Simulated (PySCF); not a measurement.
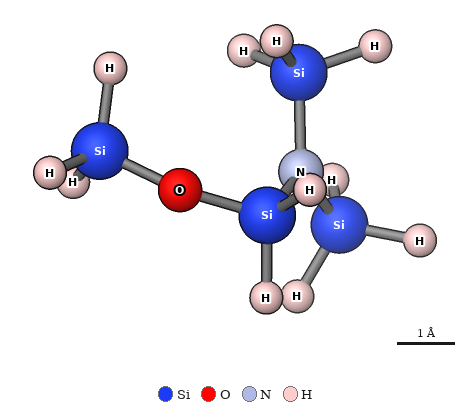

**Figure 1.** The structure (ball-and-stick view, seen at a tilt).

Excited-state calculation, with input and output: Si4NH11O

- system: Si4NH11O, SMILES [SiH3]O[SiH2]N([SiH3])[SiH3]
- method: TDDFT PBE0/def2-SVPD, vertical, gas phase, core orbitals frozen in the response (PySCF 2.14.0)

The geometry comes from this level: GFN2-xTB.

Output
```
coarse grid: 15464 points
cycle   1  E = -1293.2975920246  dE =  3.377e-01  |g| = 8.034e-01  |ddm| = 5.432e+00
cycle   2  E = -1293.0642111635  dE =  2.334e-01  |g| = 1.327e+00  |ddm| = 2.307e+00
cycle   3  E = -1293.4204030791  dE = -3.562e-01  |g| = 7.495e-02  |ddm| = 1.475e+00
cycle   4  E = -1293.4213808353  dE = -9.778e-04  |g| = 4.414e-02  |ddm| = 2.178e-01
cycle   5  E = -1293.4217569752  dE = -3.761e-04  |g| = 1.357e-02  |ddm| = 6.355e-02
cycle   6  E = -1293.4218039574  dE = -4.698e-05  |g| = 1.464e-03  |ddm| = 2.452e-02
cycle   7  E = -1293.4218045397  dE = -5.823e-07  |g| = 3.493e-04  |ddm| = 3.412e-03
final grid: 129000 points
cycle   8  E = -1293.5829158437  dE = -1.008e-05  |g| = 7.343e-03  |ddm| = 1.023e-01
cycle   9  E = -1293.5828954659  dE =  2.038e-05  |g| = 1.246e-02  |ddm| = 2.086e-02
cycle  10  E = -1293.5829264220  dE = -3.096e-05  |g| = 2.378e-04  |ddm| = 1.259e-02
cycle  11  E = -1293.5829264339  dE = -1.189e-08  |g| = 1.538e-04  |ddm| = 6.829e-04
cycle  12  E = -1293.5829264390  dE = -5.070e-09  |g| = 4.202e-05  |ddm| = 2.647e-04
cycle  13  E = -1293.5829264394  dE = -4.111e-10  |g| = 5.783e-06  |ddm| = 7.263e-05
```

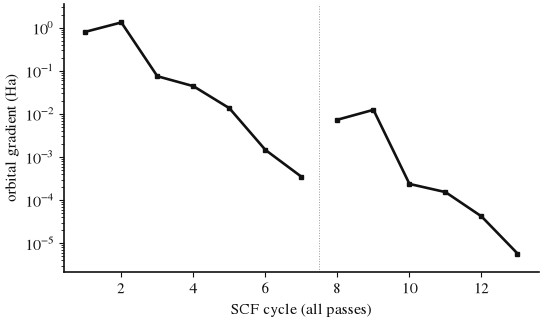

**Figure 2.** Convergence of the self-consistent field: orbital gradient against the SCF cycle. The dotted line marks the change from a coarse to the final integration grid. The first 7 cycles use a coarse grid, the final grid takes over at cycle 8, and the field converges after 13 cycles in all.

```
converged SCF energy = -1293.5829264394

Static polarisability (au): isotropic 110.609, principal 100.825 110.618 120.383

Singlet excitations
state   eV       nm        f      main configurations
  1   6.1494    201.6   0.00200   H->L 0.92
  2   6.6354    186.9   0.00826   H->L+1 0.86
  3   7.0885    174.9   0.00977   H->L+3 0.89
  4   7.1349    173.8   0.04202   H->L+2 0.91
  5   7.1962    172.3   0.00057   H-1->L 0.70, H-1->L+1 0.26
  6   7.3823    167.9   0.01579   H->L+4 0.72, H->L+5 0.14

Triplet excitations (Tamm-Dancoff, eV): 5.8677 6.3760
```

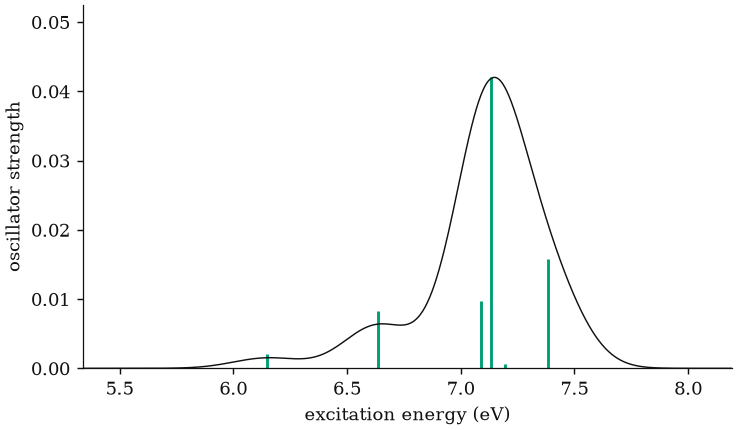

**Figure 3.** Computed excitations as sticks (degenerate states added up, dark ones marked on the axis), with a Gaussian envelope of 0.35 eV full width at half maximum, scaled to the tallest. Of the 6 states the lowest lies at 6.15 eV (f = 0.002); the strongest line is at 7.13 eV, or 174 nm (f = 0.042).

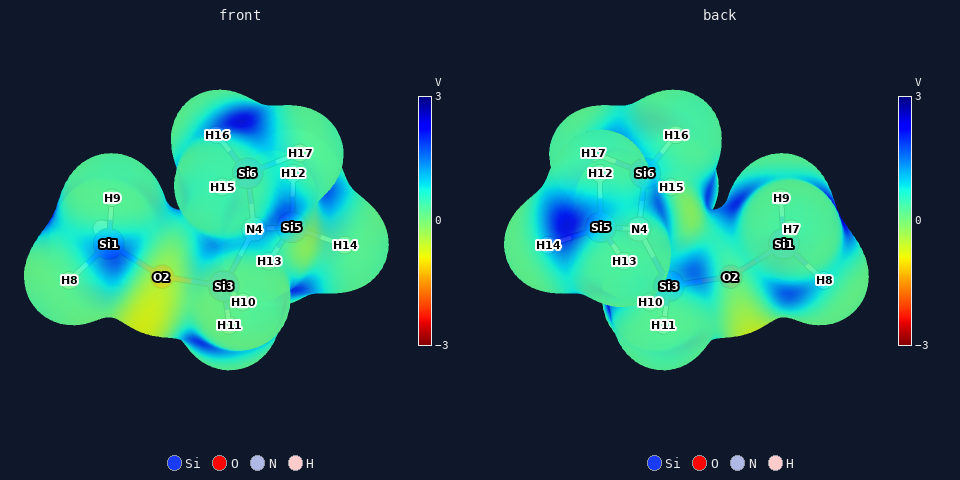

**Figure 4.** The electrostatic potential painted on the density surface at 0.004 e/bohr³, seen at a tilt and from behind; red is negative and blue positive.

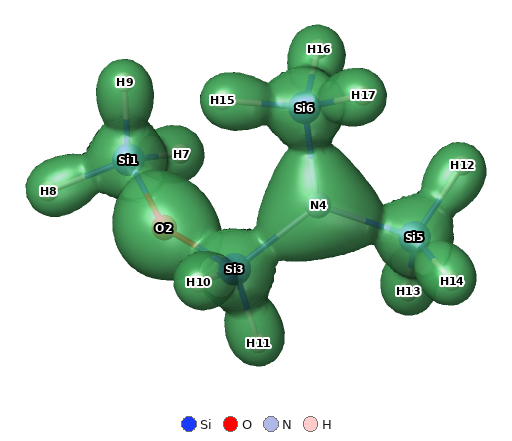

**Figure 5.** Isosurface of the total electron density at 0.6 e/Å³ (green), seen at a tilt. At this value the surface is in one piece. On the grid the lowest density along these lines, outside the cores, is 0.96 e/Å³ (Si–O, 1.62 Å), 0.85 e/Å³ (Si–N, 1.74 Å) and 0.81 e/Å³ (Si–H, 1.46 Å).

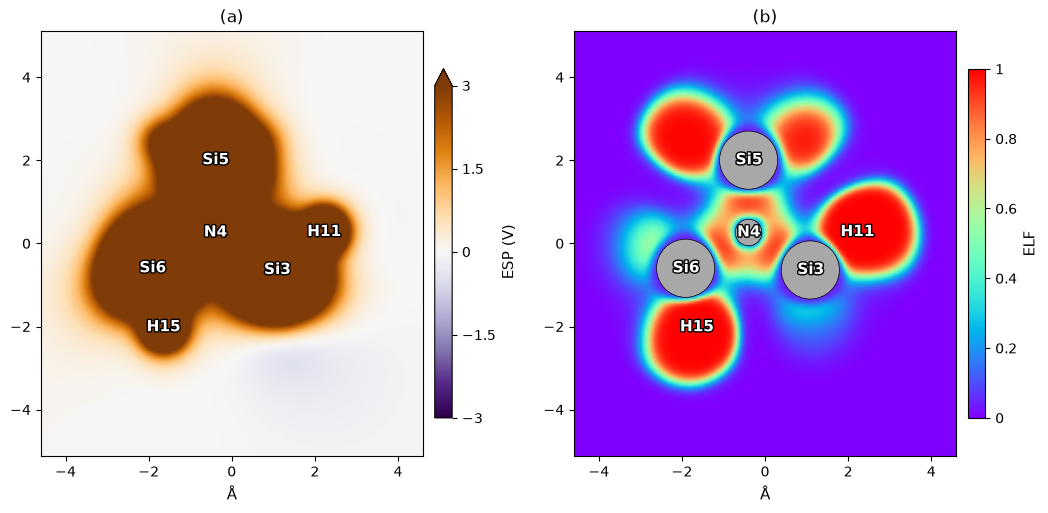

**Figure 6.** (a) electrostatic potential; (b) electron localisation function on the plane of atoms Si5, N4 and Si6. Grey discs, where drawn, cover atomic cores. The section cuts through Si, N and H sites. Si–N (1.74 Å): the ELF peaks at about 0.90 between the atoms, which marks a shared but strongly polarised pair. Si–H (1.46 Å): the ELF climbs to about 1 towards the hydrogen, as it does in any bond to H.

This output came from the following input.

The input
```
{"job": {"kind": "uv", "xc": "PBE0", "basis": "def2-SVPD", "nstates": 6, "ntriplets": 2}, "charge": 0, "multiplicity": 1}
Si     2.828197     0.046309     0.107894
O      1.646389    -0.194402    -0.971356
Si     0.107065    -0.406878    -1.418888
N     -0.960424    -0.049376    -0.095293
Si    -2.137116    -1.208755     0.454672
Si    -0.875592     1.516816     0.663716
H      2.731898    -0.958724     1.167179
H      4.041791    -0.114175    -0.691476
H      2.698490     1.397250     0.656059
H     -0.104725     0.530226    -2.518450
H     -0.029928    -1.810381    -1.783002
H     -2.455445    -0.896790     1.848463
H     -1.571645    -2.553435     0.349102
H     -3.340291    -1.103789    -0.379803
H      0.013486     2.375070    -0.115305
H     -0.372413     1.357314     2.032538
H     -2.226736     2.085751     0.684040
```

The first line tells a small driver script what to run in PySCF; the rest is the geometry in Å.

Run as:
```bash
OMP_NUM_THREADS=1 python <driver script> task.json out
```

Key numbers

```json
{"quantity": "outcome", "value": "converged"}
{"quantity": "total energy", "value": "−1293.582926 hartree"}
{"quantity": "HOMO", "value": "−7.66 eV"}
{"quantity": "LUMO", "value": "−0.20 eV"}
{"quantity": "dipole moment", "value": "0.46 D"}
{"quantity": "mean polarisability", "value": "110.61 a.u."}
{"quantity": "lowest singlet excitation", "value": "6.15 eV"}
{"quantity": "hardware", "value": "1 CPU thread, shared host"}
{"quantity": "wall time", "value": "39 s"}
{"quantity": "peak memory", "value": "0.98 GiB"}
```

Hardware used: one thread of Arm Neoverse V2. The machine was shared with other jobs.
